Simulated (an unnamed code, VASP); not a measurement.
# Sn2TeS: VASP beside the unnamed code, part 2 of 2

One calculation is typed for both programs; each brings its own data sets. How far apart do they land? The cell is invented: As first built, before any earlier steps moved the atoms (in the runner's words): it takes the SnS structure with some of its atoms replaced by other elements, volume scaled by an estimate. It may not be a known or stable phase. The cell is taken from a series of VASP runs on this material, whose earlier steps may have relaxed, scaled or displaced it; both programs get it as it stands. Valence electrons are named where the data sets of a main pair hold unlike numbers.

VASP 6.6.1 and the unnamed code.

So far. Step 2 (unnamed code: single point, PBEsol with D3(BJ)): The run ends at a pressure of -0.02 GPa.

## 5. VASP: band structure, PBEsol with D3(BJ), spin-orbit coupling

Level of this step: PBEsol with D3(BJ), spin-orbit coupling; plane waves and PAW (Te, Sn_d, S); invented cell (VASP).

A single point gives forces, pressure and levels at one fixed geometry, so differences don't come from the geometry; what else differs is listed under the comparison.

The input, INCAR:

```
SYSTEM = Sn2TeS
PREC = Accurate
ENCUT = 400
EDIFF = 1E-06
NELM = 100
ISMEAR = 0
SIGMA = 0.05
LREAL = .FALSE.
ALGO = Normal
GGA = PS
IVDW = 12
LNONCOLLINEAR = .TRUE.
MAGMOM = 0 0 0 0 0 0 0 0 0 0 0 0
NBANDS = 52
GGA_COMPAT = .FALSE.
LASPH = .TRUE.
LSORBIT = .TRUE.
LORBIT = 11
LWAVE = .FALSE.
LCHARG = .FALSE.
KPAR = 2
```

The input, POSCAR:

```
Sn2TeS
1.0
    4.2211749133      0.0000000000      0.0000000000
    0.0000000000      4.2211749133      0.0000000000
    0.0000000000      0.0000000000      5.9736767881
Te Sn S
1 2 1
Direct
    0.5000000000      0.5000000000      0.5000000000
    0.5000000000      0.5000000000      0.0000000000
    0.0000000000      0.0000000000      0.5000000000
    0.0000000000      0.0000000000      0.0000000000
```

The input, KPOINTS:

```
Automatic mesh
0
Gamma
4 4 3
0 0 0
```

The input, KPOINTS_OPT:

```
Line mode
16
Line-mode
Reciprocal
  0.00000000   0.00000000   0.00000000 GAMMA
  0.00000000   0.50000000   0.00000000 X

  0.00000000   0.50000000   0.00000000 X
  0.50000000   0.50000000   0.00000000 M

  0.50000000   0.50000000   0.00000000 M
  0.00000000   0.00000000   0.00000000 GAMMA

  0.00000000   0.00000000   0.00000000 GAMMA
  0.00000000   0.00000000   0.50000000 Z

  0.00000000   0.00000000   0.50000000 Z
  0.00000000   0.50000000   0.50000000 R

  0.00000000   0.50000000   0.50000000 R
  0.50000000   0.50000000   0.50000000 A

  0.50000000   0.50000000   0.50000000 A
  0.00000000   0.00000000   0.50000000 Z

  0.00000000   0.50000000   0.00000000 X
  0.00000000   0.50000000   0.50000000 R

  0.50000000   0.50000000   0.00000000 M
  0.50000000   0.50000000   0.50000000 A
```

The projector-augmented-wave data sets are Te, Sn_d and S (PBE family, release 64).

On the command line:

```bash
mpirun -np 2 vasp_ncl
```

Numbers of over 12 decimals in the logs are rounded to 6 here.

The program printed:

```text
[banner, memory and clock lines left out]
running    2 mpi-ranks, on    1 nodes
[...]
[... a notice as in an earlier step ...]

 LDA part: xc-table for (Slater+PW92), standard interpolation
 POSCAR, INCAR and KPOINTS ok, starting setup
[...]
entering main loop
       N       E                     dE             d eps       ncg     rms          rms(c)
DAV:   1     0.379040942591E+03    0.37904E+03   -0.15604E+04  1296   0.168E+03
DAV:   2     0.469655064314E+02   -0.33208E+03   -0.31896E+03  1248   0.483E+02
DAV:   3    -0.135657062028E+02   -0.60531E+02   -0.57562E+02  1476   0.179E+02
DAV:   4    -0.179123381990E+02   -0.43466E+01   -0.42272E+01  1488   0.492E+01
[...]
DAV:  11    -0.177181113881E+02   -0.26556E-04   -0.34890E-04  1456   0.138E-01    0.571E-02
DAV:  12    -0.177181136728E+02   -0.22846E-05   -0.45738E-05  1392   0.432E-02    0.379E-02
DAV:  13    -0.177181135651E+02    0.10763E-06   -0.56602E-06  1376   0.137E-02
   1 F= -.19168748E+02 E0= -.19168674E+02  d E =-.146223E-03  mag=     0.0000    -0.0000    -0.0000
 Start KPOINTS_OPT (optional k-point list driver)
k-point batch [1-12\144]
       N       E                     dE             ncg
DAV:   1     0.173745981121E+04   -0.51628E+03     1368
DAV:   2    -0.230317027119E+04   -0.40406E+04     1248
DAV:   3    -0.307761074458E+04   -0.77444E+03     1492
DAV:   4    -0.312576064088E+04   -0.48150E+02     1512
DAV:   5    -0.312738135216E+04   -0.16207E+01     1732
DAV:   6    -0.312742939382E+04   -0.48042E-01     1800
DAV:   7    -0.312743056278E+04   -0.11690E-02     1884
DAV:   8    -0.312743058012E+04   -0.17337E-04     1808
DAV:   9    -0.312743058050E+04   -0.38311E-06     1012
[...]
k-point batch [133-144\144]
       N       E                     dE             ncg
DAV:   1     0.156938289245E+04   -0.12490E+05     1284
DAV:   2    -0.252320571086E+04   -0.40926E+04     1256
DAV:   3    -0.321762168163E+04   -0.69442E+03     1464
DAV:   4    -0.326229018006E+04   -0.44668E+02     1488
DAV:   5    -0.326389408600E+04   -0.16039E+01     1688
DAV:   6    -0.326394034969E+04   -0.46264E-01     1656
DAV:   7    -0.326394148835E+04   -0.11387E-02     1860
DAV:   8    -0.326394150459E+04   -0.16236E-04     1640
DAV:   9    -0.326394150494E+04   -0.35210E-06      988
```

From OUTCAR (step 5):

```text
 Edisp (eV)   -1.45063

  Total       0.21877     0.21877    -1.04902     0.00000     0.00000     0.00000
  in kB       3.29301     3.29301   -15.79015     0.00000     0.00000     0.00000
  external pressure =       -3.07 kB  Pullay stress =        0.00 kB

 POSITION                                       TOTAL-FORCE (eV/Angst)
 -----------------------------------------------------------------------------------
      2.11059      2.11059      2.98684         0.000000      0.000000      0.000000
      2.11059      2.11059      0.00000         0.000000      0.000000      0.000000
      0.00000      0.00000      2.98684         0.000000      0.000000      0.000000
      0.00000      0.00000      0.00000         0.000000      0.000000      0.000000
 -----------------------------------------------------------------------------------
    total drift:                                0.000000      0.000000     -0.000000

  FREE ENERGIE OF THE ION-ELECTRON SYSTEM (eV)
  ---------------------------------------------------
  free  energy   TOTEN  =       -19.1687475131 eV

  energy  without entropy=      -19.1686012896  energy(sigma->0) =      -19.16867440

 magnetization (x)
# of ion       s       p       d       tot
------------------------------------------
    1        0.000   0.000  -0.000  -0.000
    2        0.000   0.000  -0.000  -0.000
    3       -0.000   0.000   0.000  -0.000
    4        0.000   0.000   0.000   0.000
--------------------------------------------------
tot         -0.000   0.000  -0.000  -0.000

 magnetization (y)
# of ion       s       p       d       tot
------------------------------------------
    1        0.000   0.000   0.000   0.000
    2        0.000  -0.000   0.000  -0.000
    3        0.000   0.000   0.000   0.000
    4        0.000   0.000   0.000   0.000
--------------------------------------------------
tot          0.000  -0.000   0.000   0.000

 magnetization (z)
# of ion       s       p       d       tot
------------------------------------------
    1        0.000   0.000  -0.000  -0.000
    2        0.000   0.000  -0.000  -0.000
    3       -0.000   0.000   0.000  -0.000
    4        0.000   0.000   0.000   0.000
--------------------------------------------------
tot         -0.000   0.000  -0.000  -0.000

[... 1 part as in an earlier step ...]

[... 2 further parts left out ...]
[key lines of the parts left out:]
E-fermi :   7.1803
```

The k-mesh is coarse for a metal.

The run ends at a pressure of -0.31 GPa.

## 6. The unnamed code: band structure, PBEsol with D3(BJ), spin-orbit coupling

The same cell, functional, mesh and smearing now go to the unnamed code, which takes its cutoff from its data sets.

The cell is taken from a series of VASP runs on this material, whose earlier steps may have relaxed, scaled or displaced it; both programs get it as it stands.

The input, input.yaml:

```yaml
crystal:
  lattice:
    - [4.2211749133, 0.0, 0.0]
    - [0.0, 4.2211749133, 0.0]
    - [0.0, 0.0, 5.9736767881]
  atoms:
    - { symbol: Te, position: [0.5, 0.5, 0.5] }
    - { symbol: Sn, position: [0.5, 0.5, 0.0] }
    - { symbol: Sn, position: [0.0, 0.0, 0.5] }
    - { symbol: S, position: [0.0, 0.0, 0.0] }
hamiltonian:
  xc: pbesol
  pseudopotentials: { kind: paw_fr }
  dispersion: d3bj
magnetization:
  noncollinear: true
  spin_orbit: true
kpoints:
  mp_grid: { grid: [4, 4, 3] }
  band_path:
    path:
      - [0.0, 0.0, 0.0]
      - [0.0, 0.13333, 0.0]
      - [0.0, 0.3, 0.0]
      - [0.0, 0.46667, 0.0]
      - [0.1, 0.5, 0.0]
      - [0.26667, 0.5, 0.0]
      - [0.43333, 0.5, 0.0]
      - [0.43333, 0.43333, 0.0]
      - [0.26667, 0.26667, 0.0]
      - [0.1, 0.1, 0.0]
      - [0.0, 0.0, 0.03333]
      - [0.0, 0.0, 0.2]
      - [0.0, 0.0, 0.36667]
      - [0.0, 0.0, 0.5]
      - [0.0, 0.16667, 0.5]
      - [0.0, 0.3, 0.5]
      - [0.0, 0.46667, 0.5]
      - [0.1, 0.5, 0.5]
      - [0.26667, 0.5, 0.5]
      - [0.43333, 0.5, 0.5]
      - [0.43333, 0.43333, 0.5]
      - [0.26667, 0.26667, 0.5]
      - [0.1, 0.1, 0.5]
      - [0.0, 0.5, 0.03333]
      - [0.0, 0.5, 0.2]
      - [0.0, 0.5, 0.36667]
      - [0.5, 0.5, 0.0]
      - [0.5, 0.5, 0.16667]
      - [0.5, 0.5, 0.33333]
      - [0.5, 0.5, 0.5]
    npoints: 1
scf:
  occupations: { method: gaussian, width: 0.05 }
  n_extra_bands: 16
output:
  forces: true
  stress: true
  eigenvalues: true
```

On the command line:

```bash
dft run input.yaml --threads 2 --pin off --max-ram 4608MiB --backend cpu --events-out ev --progress --plain --runs-dir out
```

The program printed:

```text
[...]
non-collinear run that drives no moment, with spin-orbit: no starting moment large enough to seed its density (crystal.atoms[].spin), no starting occupations that ask for one, no magnetisation constraint and no magnetic field, so the semilocal B_xc is pinned to zero
Crystal: 4 atoms, lattice volume = 106.441 Å³
[...]
k-point 1: bands = [... 46 lower, 6.9640, 6.9640, 8.8394, 8.8394, 11.0293, 11.0293, 12.2879, 12.2879, ... 12 higher]
  k-point 2: bands = [... 46 lower, 7.6132, 7.6132, 8.8221, 8.8221, 11.4254, 11.4254, 11.8579, 11.8579, ... 12 higher]
  k-point 11: bands = [... 46 lower, 7.5066, 7.5066, 8.0716, 8.0716, 11.7122, 11.7122, 12.6319, 12.6319, ... 12 higher]
[key lines of the parts left out:]
SCF converged after 8 iterations
Magnetization: |M| = 0.0000 μB,  M = (+0.0000, +0.0000, +0.0000) μB
Free energy (F): -19695.365006 eV
Fermi energy:    9.718006 eV
P = ⅓ Tr σ = -0.3734 GPa (-3.734 kbar)
```

Wall time 47 s (2 threads of Arm Neoverse N1, shared host); peak memory 0.68 GiB; 92 s of CPU time.

## 7. Differences

What differs besides the data sets and the points named for the pairs above, as far as they apply: spin-orbit coupling enters by fully relativistic files in the unnamed code and inside the spheres in VASP; the data sets hold 50 valence electrons in the unnamed code (on its fully relativistic PAW (standard-fr) files) and 40 in VASP. Total energies have different zeros and are not compared.

The two programs side by side:

```
      quantity  unnamed  VASP  difference
pressure (GPa)   -0.37  -0.31       -0.07
```

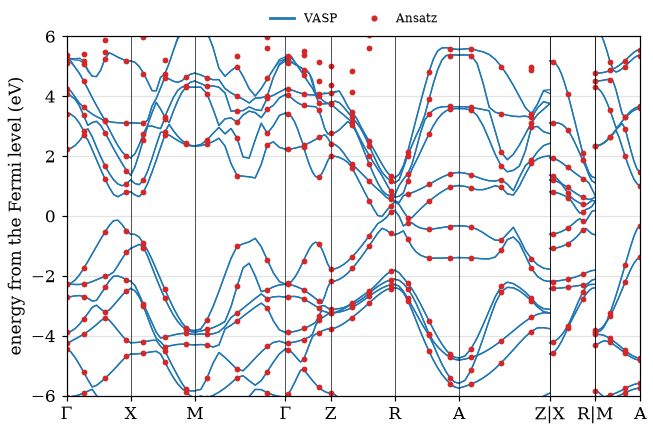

Bands from VASP (lines) and levels from the unnamed code (dots). Dots without a line are higher empty bands that the VASP plot leaves out.

Levels from 3 eV below to 2 eV above the Fermi level differ by 5 meV r.m.s. and 15 meV at most; each VASP level is matched to the nearest of the unnamed code, which flatters the figure a little. Our record labels this cell a metal in VASP alone; each run is judged by its own test, so with a small gap or wide smearing the label says little about the levels. The unnamed code's pressure holds a Pulay correction of 0.03 GPa; VASP's holds none.

## 8. Outcome

```json
{
  "difference in gap on the k mesh (single point, PBEsol with D3(BJ))": "0.0042 eV",
  "r.m.s. difference of levels near the Fermi level (band structure, PBEsol with D3(BJ), spin-orbit coupling)": "4.6 meV"
}
```

**Reading.** The r.m.s. difference of levels near the Fermi level is 4.6 meV (band structure, PBEsol with D3(BJ), spin-orbit coupling), within the 80 meV picked in this series as the mark of a large difference. The data sets hold unlike numbers of valence electrons (50 in the unnamed code and 40 in VASP), so part of the differences comes from the potentials. Such differences can come from data sets, numerical settings and the points named under the comparisons, not from the functional's error against experiment.

[Lines on the potential files, build, host, timing and source positions are cut from VASP's logs without a mark.]

[Logs are printed without paths, hosts, clocks, repeated set-up lines and the standing remarks that a program may print on its own settings, such as how far it seeks lower states.]

[Hosts, paths, dates, database ids (printed as entryN), source tags and the programs' standing remarks are cut or masked in the printed files.]
